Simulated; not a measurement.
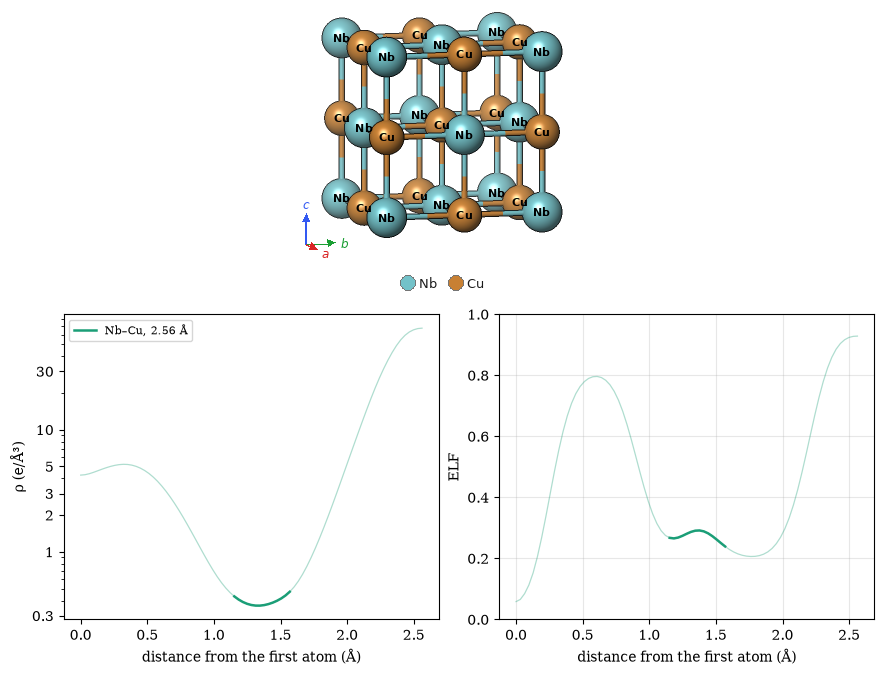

The picture shows: NbCu. Valence charge density (pseudo) and electron localisation function along straight lines between neighbouring atoms. Thin, pale parts lie inside the atomic spheres. The structure is drawn too.

Space group Fm-3m; a generated structure, not necessarily the stable one; computed pressure about −6 GPa in this cell.

Level of theory: Kohn-Sham DFT of a periodic cell, PBEsol, spin-orbit coupling, built-in PAW.

Core electrons are frozen (PAW), and the valence fields are smoothed inside the atomic spheres.

What can be read from the curves?

Answer. Nb–Cu (2.56 Å): ρ at the midpoint is about 0.37 e/Å³; the ELF is about 0.30 at the midpoint: no localised pair shows between them.

Run time: the PBEsol band structure with spin-orbit coupling behind this (2 atoms in its input) took 26 s (wall time) on 2 threads of Arm Neoverse N1, with a peak memory of 0.52 GiB. The host was shared, so the time is rough. The program was a development build.
